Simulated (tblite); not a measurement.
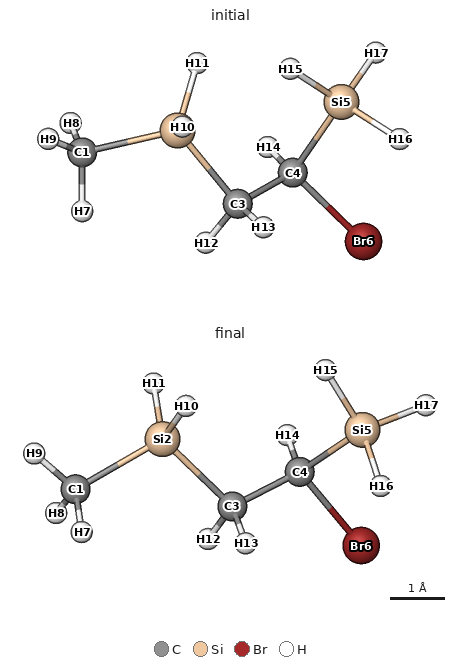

The structure of C3H11BrSi2 before (top) and after (bottom) a relaxation, at one scale.

The picture is a ball-and-stick view, seen at a tilt.

Level of theory: GFN2-xTB geometry optimisation, gas phase (tblite). 

Question: Summarise the run.

Answer: The largest move after the best rigid fit is that of H8, 1.43 Å. Largest moves by element: H 1.43 Å, C 0.54 Å, Si 0.53 Å, Br 0.41 Å. Some distances before and after: Si2–Si5 3.148 → 3.744 Å, C4–Br6 1.935 → 2.000 Å, Si2–C3 1.847 → 1.910 Å, C1–H7 1.131 → 1.086 Å. Among the angles between lasting bonds that change: C3–C4–Si5 105.8° → 117.2°, H8–C1–H9 115.4° → 107.6°, H12–C3–H13 113.4° → 106.3°. Among other motions, groups turn about Si2–C3 by about 45°, C1–Si2 by about 40°, C4–Si5 by about 25°. After 156 geometry steps the energy has fallen by 19.8 kcal/mol.

Run time: the GFN2-xTB geometry optimisation behind this (17 atoms in its input) needed 1 s of wall time on one thread of Arm Neoverse V2, with a peak memory of 0.18 GiB. The host was shared, so the time is rough.
